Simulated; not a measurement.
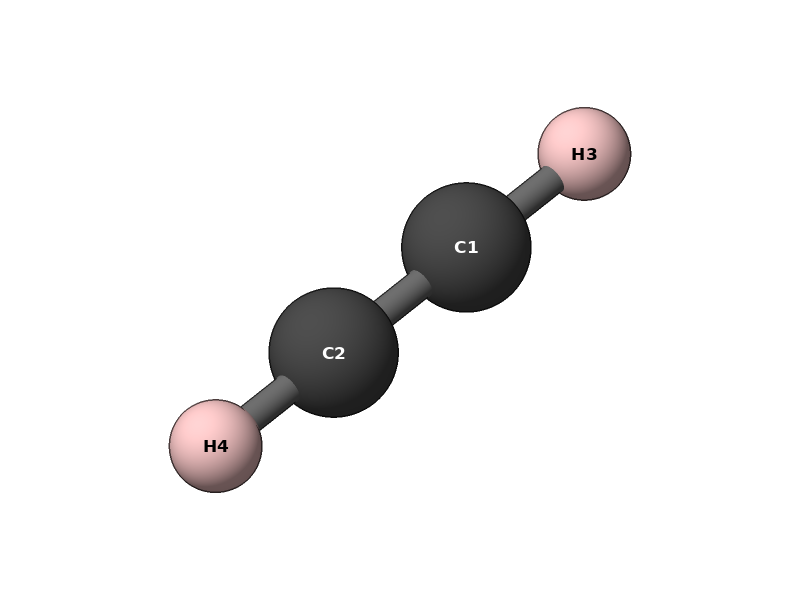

The questions are on Mulliken charges. The geometry was computed by an optimisation with PBE0-D4/def2-TZVP. No frequency run is at hand to confirm it as a minimum. Level of theory: RKS PBE0-D4/def2-TZVP.

Give the Mulliken charges atom by atom.

```json
{"atom": "C1", "value (e)": "−0.19"}
{"atom": "C2", "value (e)": "−0.19"}
{"atom": "H3", "value (e)": "0.19"}
{"atom": "H4", "value (e)": "0.19"}
```

Mulliken values depend strongly on the basis set and can even reverse the polarity of a bond.

Run time: the PBE0-D4/def2-TZVP relaxation behind this (4 atoms in its input) took 2.1 s of wall time on 2 threads (processor not recorded). The program was a development build.
